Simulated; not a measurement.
# Relaxing twisted 1T-MgBr2 bilayer, 87.80° (78 atoms), part 2 of 2

Wanted: the relaxed structure of twisted 1T-MgBr2 bilayer, 87.80° (78 atoms) and its electronic structure.

Kohn-Sham DFT, PBE+D4, PAW (set soft_2), plane waves.

The cell: 26 Mg and 52 Br. The Brillouin zone is sampled at Γ only, in a cell whose shortest periodic width is 12 Å.

So far. Step 3 (Relaxation): The relaxation changed the energy by -10.1 meV/atom, and atoms moved by 0.24 Å r.m.s., 0.28 Å at most.

### Step 5. Single point at the relaxed geometry

The electronic structure is read at the final geometry, in a run of its own.

The input, input.yaml:

```yaml
crystal:
  lattice:
    - [13.7732, 0.0, 0.0]
    - [-6.8866, 11.92794, 0.0]
    - [0.0, 0.0, 21.12]
  atoms:
    - { symbol: Mg, position: [0.99986, 0.0004, 0.34392] }
    - { symbol: Br, position: [0.12856, 0.17984, 0.41594] }
    - { symbol: Br, position: [0.17952, 0.05153, 0.27215] }
    - { symbol: Mg, position: [0.07729, 0.30783, 0.34395] }
    [... 68 atom lines left out ...]
    - { symbol: Mg, position: [0.26139, 0.95753, 0.65628] }
    - { symbol: Br, position: [0.44079, 0.08579, 0.72781] }
    - { symbol: Br, position: [0.38971, 0.90673, 0.58421] }
    - { symbol: Mg, position: [0.33768, 0.72682, 0.65601] }
    - { symbol: Br, position: [0.5176, 0.85513, 0.72775] }
    - { symbol: Br, position: [0.46557, 0.67473, 0.58536] }
kpoints:
  mp_grid: { grid: [1, 1, 1] }
hamiltonian:
  xc: pbe
  dispersion: d4
scf:
  occupations: { method: fixed }
output:
  forces: true
  populations: true
  dos:
    method: { smearing: { sigma: 0.1 } }
    de: 0.1
    projected:
      site_lists:
        Br: [Br]
        Mg: [Mg]
        layer_1: [0, 1, 2, 3, 4, 5, 6, 7, 8, 9, 10, 11, 12, 13, 14, 15, 16, 17, 18, 19, 20, 21, 22, 23, 24, 25, 26, 27, 28, 29, 30, 31, 32, 33, 34, 35, 36, 37, 38]
        layer_2: [39, 40, 41, 42, 43, 44, 45, 46, 47, 48, 49, 50, 51, 52, 53, 54, 55, 56, 57, 58, 59, 60, 61, 62, 63, 64, 65, 66, 67, 68, 69, 70, 71, 72, 73, 74, 75, 76, 77]
  eigenvalues: true
  write_density: true
  write_potential: true
  volumetric_format: npy
  elf: true
```

Started as:

```console
dft run input.yaml --threads 4 --pin off --max-ram 8192MiB --backend cpu --events-out ev --progress --plain --runs-dir out
```

Numbers of over 12 decimals in the logs are rounded to 6 here.

The log of the run:

```text
[...]
Crystal: 78 atoms, lattice volume = 3469.718 Å³
Basis set: ecut = 420 eV, 67691 PW (Γ), exchange–correlation on 192×192×288 points (8 copies of the dense FFT grid, shifted against one another)
Bands: 390, of which v1, the nominal top of the filled ones, is band 312 counted from 1 (311 counted from 0)
Symmetry: 1 space group operations
[...]
k-points: 1
[...]
SCF iter   1: F=—  HF=-194876.868188 eV  |F-HF|=—  |Δ(HF+E_count)|=         —  Δρ=5.44e-4  dr2=1.29e-2  ethr=1.77e-3  ⟨swp⟩=5.0  Hψ=1541  notcnv=0  defer=76
[...]
SCF iter   6: F=-194876.861606 eV  HF=-194876.861605 eV  |F-HF|=1.58e-7  |Δ(HF+E_count)|=   3.80e-7  Δρ=1.58e-6  dr2=8.27e-8  ethr=1.60e-11  ⟨swp⟩=31.0  Hψ=4693  notcnv=0
SCF 1 converged in 6 iterations: F = -194876.861606 eV  dr2 = 8.27e-8
[...]
WARN: The output density's exchange-correlation potential varies sharply where the density is thin. Do not read a vacuum level from v_tot or v_xc, or from such a field of the output density. On a cell that repeats whose density bears no net charge and no dipole along the vacuum's axis use v_es (v_loc + v_h of the components); [...]
SCF converged after 6 iterations
Free energy (F): -194876.861606 eV
[...]
Internal energy: -194876.861606 eV  (E = F + TS)
E sigma→0 (E₀):  -194876.861606 eV
Fermi energy:    -1.420725 eV
[...]
--- Forces (eV/Å), atoms counted from 1 ---
  atom   1  Mg     0.00097660     0.00076608    -0.00726115
  atom   2  Br     0.00100739    -0.00085958     0.01083661
  atom   3  Br     0.00132566    -0.00132388    -0.00530996
  atom   4  Mg    -0.00253342    -0.00174478    -0.01543473
  atom   5  Br    -0.00188612     0.00379852     0.01604357
  atom   6  Br     0.00114418     0.00125134    -0.00146830
  atom   7  Mg     0.00490303    -0.00023035    -0.00528892
  atom   8  Br    -0.00236949    -0.00358095     0.01191504
  atom   9  Br     0.00142910    -0.00175536    -0.00557378
  atom  10  Mg    -0.00059278    -0.00199230    -0.01905444
  atom  11  Br     0.00094273     0.00207129     0.00958779
  atom  12  Br    -0.00279248     0.00148413    -0.00279695
  atom  13  Mg     0.00241797     0.00066950    -0.00842197
  atom  14  Br    -0.00073323    -0.00151095     0.00935644
[...]
atom  77  Br     0.00096717    -0.00278036     0.00482865
  atom  78  Br     0.00032337    -0.00109474    -0.01248380
  max |Σ_I F_I| component: 8.02e-7 eV/Å
--- Band table (eV) ---
[...]
--- Löwdin populations: 78 sites ---
  site symbol       q [e]
     0     Mg      8.5910
     1     Br      7.6118
     2     Br      7.6123
[...]
77     Br      7.6110
  spilling = 0.007737 (of n_electrons = 624.000000)
```

The job ended after 43 s (4 threads of Arm Neoverse V2, shared host; peak memory 3.8 GiB; 2.8 min of CPU time).

The program notes that the exchange-correlation potential is rough where the density is thin.

Read from the output:

```yaml
free_energy: -194876.8616 eV
free_energy_per_atom: -2498.4213 eV/atom
scf_cycles: 6
r_m_s_force_component: 0.00595 eV/Å
longest_force: 0.02033 eV/Å
fermi_energy: -1.421 eV
spacing_of_highest_filled_and_lowest_empty_level: 4.702 eV
potential_in_mid_vacuum_over_the_fermi_level: 7.335 eV
potential_4p5_a_over_the_upper_face: 7.335 eV
potential_4p5_a_under_the_lower_face: 7.335 eV
spilling_of_the_projection: 0.007737
```

Löwdin charges by element (they lack the spilled electrons, 0.062 e an atom on average):

```
element  coordination  atoms  mean charge (e)  spread   least    most
     Br           all     52           -0.612  4.0e-4  -0.612  -0.611
     Mg           all     26             1.41  1.0e-4    1.41    1.41
```

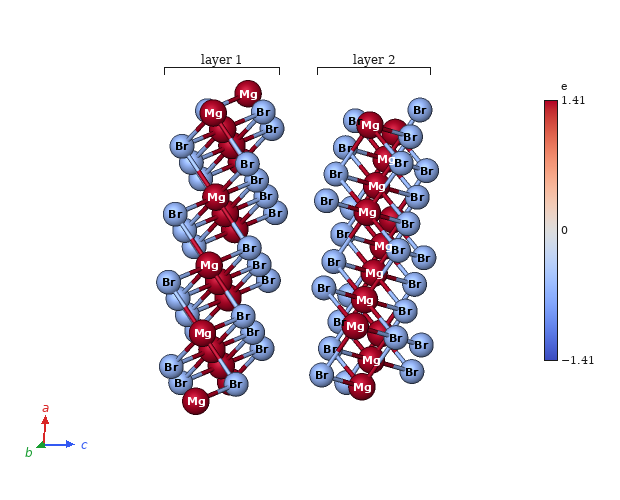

Atoms coloured by Löwdin charge. Some periodic images of atoms are drawn too.

By region:

```
 region  atoms  mean length of the force (eV/Å)
layer 1     39                             0.01
layer 2     39                            0.009
```

States in the cell by windows of 1 eV, zero at the Fermi level; the larger projections on atomic orbitals stand beside the total:

```
from (eV)  to (eV)  total   Br p  layer 1  layer 2
      -10       -4    0.0    0.0      0.0      0.0
       -4       -3   26.5   20.8     13.2     13.2
       -3       -2   70.1   62.5     34.4     34.4
       -2       -1   76.5   73.9     37.4     37.4
       -1        0  136.9  135.3     67.8     67.7
        0        1    2.0    2.0      1.0      1.0
        1        4    0.0    0.0      0.0      0.0
        4        5    2.0    0.3      0.9      0.9
```

With fixed occupations the program's Fermi level is the highest filled level; weight inside the gap is the broadening of levels at its edges.

Between -26 and -10 eV lie 104 more states.

The stored curve holds about 416 of the 624 electrons; the rest, give or take the few that broadening carries across the Fermi level, lie in deeper levels below its range.

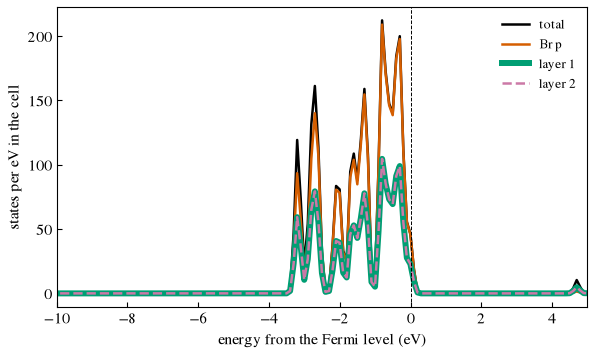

Total and projected density of states, with the broadening of the input.

The levels nearest the highest filled one (over half full), pooled over k-points and spins:

```
level less the highest filled one (eV)  occupation
                                -0.159           2
                                -0.148           2
                               -0.0025           2
                               -0.0024           2
                               -1.0e-4           2
                                     0           2
                                  4.70           0
                                  5.20           0
                                  5.87           0
                                  5.89           0
                                  5.89           0
                                  5.95           0
```

Planar average of the electrostatic potential energy along the normal, with the Fermi level as zero, after a running mean with a triangular window 4 Å wide at its base:

```
height (Å)  potential energy (eV)
       0.0                   7.33
       0.9                   7.33
       1.6                   7.33
       2.5                   7.31
       3.4                   6.97
       4.3                   4.73
       5.0                   1.46
       5.9                  -2.32
       6.7                  -3.43
       7.5                  -3.63
       8.4                  -2.94
       9.2                  -0.09
      10.1                   3.52
      10.9                   3.84
      11.7                   0.61
      12.6                  -2.70
      13.5                  -3.55
      14.2                  -3.54
      15.1                  -2.66
      16.0                   0.72
      16.7                   4.14
      17.6                   6.77
      18.5                   7.30
      19.4                   7.33
      20.1                   7.33
      21.0                   7.33
```

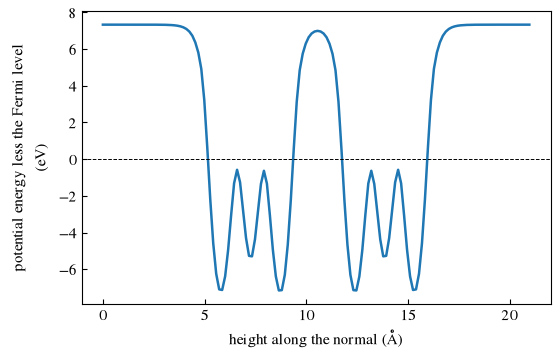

Planar average of the electrostatic potential energy; the dashed line is the Fermi level.

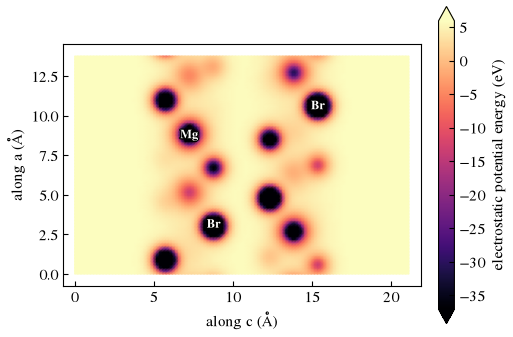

Electrostatic potential energy in the ca plane at fractional y = 0.009, with atoms of Mg and Br within 0.2 Å of it. With pseudopotentials it is smooth inside the atoms' cores, unlike the true potential. The map starts off the cell's origin, so that atoms lie inside it.

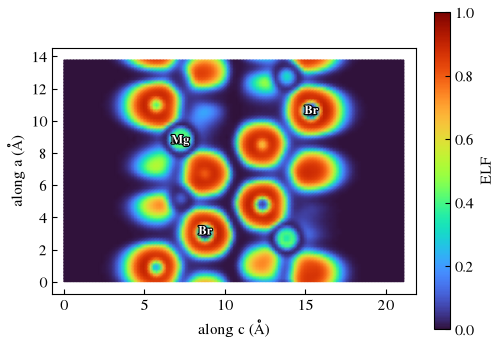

ELF in the ca plane at fractional y = 0.009, with atoms of Mg and Br within 0.2 Å of it. It is the smooth field of the valence electrons, not physical close to the nuclei. The map starts off the cell's origin, so that atoms lie inside it.

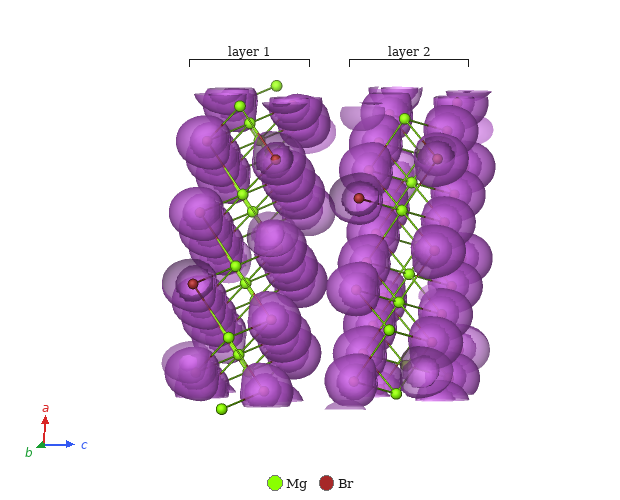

Surface of ELF = 0.83.

Mean Löwdin charges: Br -0.61, Mg +1.41 e (they miss 0.77 % of the electrons, so they add up to more than the cell's charge). The potential stands 7.33 eV above the highest filled level over the upper face and 7.33 eV under the lower one, a reading of the ionisation potential at this level on the run's k-points.

Local excerpt of 13 atoms (numbers count through the whole input) about Br3, picked at random; x, y, z are measured from there.

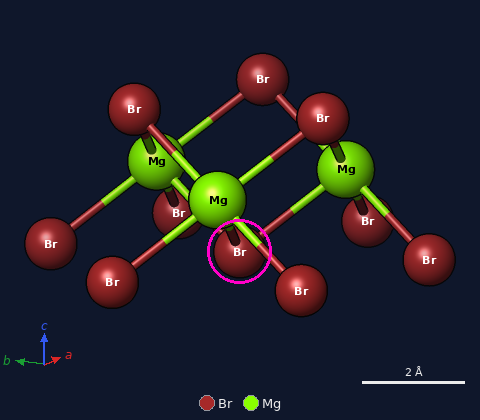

The atoms of the table, within 3.8 Å (arrows a, b, c point along x, y, z); some may hide others; the central atom is ringed.

```
atom      x      y     z  distance (Å)  bonds  Löwdin charge (e)
 Br3   0.00   0.00  0.00          0.00      3              -0.61
Mg13   0.53   2.14  1.52          2.67      6               1.41
 Mg1  -2.12  -0.61  1.52          2.68      6               1.41
Mg10   1.59  -1.53  1.51          2.68      6               1.41
Br38  -0.54  -2.14  3.02          3.74      3              -0.61
Br11   2.13   0.60  3.02          3.74      3              -0.61
 Br2  -1.59   1.53  3.04          3.75      3              -0.61
Br33  -3.71   0.91  0.00          3.82      3              -0.61
 Br6  -1.06   3.67  0.00          3.82      3              -0.61
Br15   2.65   2.75  0.00          3.82      3              -0.61
Br30  -2.65  -2.76  0.00          3.82      3              -0.61
Br12   3.71  -0.92  0.00          3.82      3              -0.61
Br39   1.06  -3.67  0.00          3.82      3              -0.61
```

The column of bonds counts only the pairs Br-Mg within 3.08 Å; other neighbours, such as metal atoms beside each other in a compound, aren't counted, and periodic images can show an atom twice.

### Step 6. Another try, on a changed input

The input is spoilt on purpose; the run shows how that looks.

input.yaml, the sections that differ from step 5:

```yaml
crystal:
  lattice:
    - [13.7732, 0.0, 0.0]
    - [-6.8866, 11.92794, 0.0]
    - [0.0, 0.0, 21.12]
  atoms:
    [... the 78 atom lines of step 2 ...]
scf:
  occupations: { method: fixed }
  max_iter: 50
output:
  forces: true
basis:
  ecutrho_ratio: 1
# kpoints, hamiltonian: as in step 5
```

The log of the run:

```text
Warning: basis.ecutrho_ratio = 1 (ecutrho = 420 eV) is below the records' recommended 1680 eV
settings of this run that can trade accuracy for cost: basis.ecutrho_ratio < 4 [...]
[...]
Crystal: 78 atoms, lattice volume = 3469.718 Å³
Basis set: ecut = 420 eV, 67691 PW (Γ), exchange–correlation on 144×144×216 points (8 copies of the dense FFT grid, shifted against one another)
Bands: 390, of which v1, the nominal top of the filled ones, is band 312 counted from 1 (311 counted from 0)
Symmetry: 1 space group operations
[...]
k-points: 1
[...]
SCF iter   1: F=—  HF=-194879.012281 eV  |F-HF|=—  |Δ(HF+E_count)|=         —  Δρ=6.97e-4  dr2=1.54e-2  ethr=1.77e-3  ⟨swp⟩=5.0  Hψ=1327  notcnv=0  defer=76
[...]
SCF iter   8: F=-194879.020419 eV  HF=-194879.020419 eV  |F-HF|=5.82e-11  |Δ(HF+E_count)|=   2.96e-8  Δρ=3.08e-7  dr2=5.57e-9  ethr=1.60e-11  ⟨swp⟩=4.0  Hψ=1174  notcnv=0
SCF 1 converged in 8 iterations: F = -194879.020419 eV  dr2 = 5.57e-9
[...]
SCF converged after 8 iterations
Free energy (F): -194879.020419 eV
[...]
Internal energy: -194879.020419 eV  (E = F + TS)
E sigma→0 (E₀):  -194879.020419 eV
Fermi energy:    -1.249252 eV
[...]
--- Forces (eV/Å), atoms counted from 1 ---
  atom   1  Mg     0.03302213     0.12565939     0.05325467
  atom   2  Br     0.06810329    -0.01571174    -0.00119411
  atom   3  Br    -0.03986275    -0.09181624    -0.11219619
  atom   4  Mg    -0.08124842    -0.09354471     0.02168647
  atom   5  Br     0.03097671     0.08108646    -0.04952548
  atom   6  Br    -0.03075330     0.10055741    -0.14500570
  atom   7  Mg     0.06676233     0.01217784     0.05164030
  atom   8  Br    -0.05628222    -0.16346584    -0.10181185
  atom   9  Br     0.00118311    -0.06373347    -0.11279042
  atom  10  Mg    -0.04245781     0.03268081    -0.06114782
  atom  11  Br     0.14616751     0.01850011    -0.32715343
  atom  12  Br     0.03273480     0.07456989    -0.13911937
  atom  13  Mg    -0.01922335    -0.08389219     0.02507607
  atom  14  Br    -0.09010920    -0.11819047     0.01138890
[...]
atom  77  Br     0.00397471    -0.02197267     0.14032122
  atom  78  Br    -0.09109428    -0.17591540     0.42619051
  max |Σ_I F_I| component: 5.60e-4 eV/Å
settings of this run that can trade accuracy for cost: basis.ecutrho_ratio < 4 [...]
```

Run time: 22 s. Hardware: 4 threads; peak memory 2.8 GiB.

The program notes that the cutoff lies under the one recommended for these potentials.

The SCF closed, but on a changed input, so its numbers are not taken as the system's.

The change made on purpose: basis.ecutrho_ratio = 1.

How far it lies from the reference, the single point at the start:

| Property | Result |
| --- | --- |
| r.m.s. difference of force components | 25.86 meV/Å |
| longest difference of force vectors | 66.71 meV/Å |
| force difference over r.m.s. force | 22.29 % |

### Step 7. What came out

| Property | Result |
| --- | --- |
| energy change in the relaxation | -10.14 meV/atom |
| r.m.s. displacement | 0.238 Å |
| largest displacement | 0.282 Å |
| free energy per atom | -2498.4213 eV/atom |
| r.m.s. force component | 0.00595 eV/Å |
| gap (highest filled to lowest empty level) | 4.702 eV |
| potential in mid-vacuum, over the Fermi level | 7.335 eV |
| wall time of the 4 DFT runs | 3.1 min |

What this shows: Relaxation lowers the energy by 10.1 meV/atom and moves atoms by 0.24 Å r.m.s.; the r.m.s. force component goes from 0.12 to 0.0060 eV/Å, and the gap from 4.57 to 4.70 eV. By the final cutoffs no bond was broken or made. First to last step the energy falls by 0.791 eV; the largest move, 0.28 Å, is that of Br30. The Br-Mg bonds go from 2.667 Å (spread 0.015) to 2.675 Å (spread 0.004). With the cutoffs above, all Br atoms have 3 and all Mg atoms have 6 bonded neighbours. Between filled and empty levels lie 4.70 eV at Γ alone; the mesh holds the band edges only if they fold onto it, so the gap at this level can be narrower or closed, while semilocal functionals tend to narrow gaps against experiment. The potential stands 7.33 eV above the highest filled level over the upper face and 7.33 eV under the lower one, a reading of the ionisation potential at this level on the run's k-points.

[Logs are printed without paths, hosts, clocks, repeated set-up lines and the standing remarks that a program may print on its own settings, such as how far it seeks lower states.]

[Hosts, paths, dates, database ids (printed as entryN), source tags and the programs' standing remarks are cut or masked in the printed files.]
